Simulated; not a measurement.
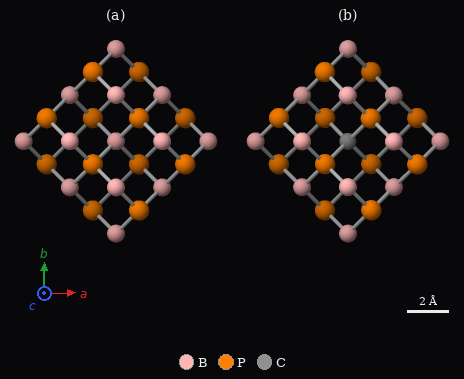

Left: perfect BP. Right: the same region with one point defect, after relaxing the atoms in a supercell of 64 sites. The picture is a ball-and-stick view of the atoms within 4.6 Å of one point, in a slice 5.0 Å thick across the line of sight, seen along the c axis.

These are results of DFT, PBEsol, PAW, plane waves, not measurements. Set-up: plane-wave cutoff 420 eV; k-point mesh 1 × 1 × 1; mesh shifted by (0.25, 0.25, 0.25); collinear spin. Fermi-Dirac smearing of 0.01 eV. A uniform background neutralises the charged cell. The axes drawn are those of the host's conventional cell.

What kind of defect was made?

Answer. A boron atom is replaced by carbon.

The charge state of the cell is −1.

What does the relaxation do around it?

Answer. In the host the B atom has 4 P at 1.96 Å; the C atom ends with 4 P at 1.94 to 1.95 Å. Of the host's atoms, a boron atom moves furthest from its site, by 0.03 Å. The cell ends without a net magnetic moment.

Limits of the set-up: the cell is charged, on a uniform background, and energies carry no finite-size correction.

Run time: the PBEsol relaxation behind this (64 atoms in its input) took 4.6 s of wall time on one NVIDIA GB200 GPU, with 8 threads of Arm Neoverse V2. Command: `dft run in.yaml --threads 8 --pin off --max-ram 118750MiB --runs-dir r --events-out ev --progress --plain --backend cuda --devices 0, --max-vram 170GiB`. The machine was shared, and the program was a development build.
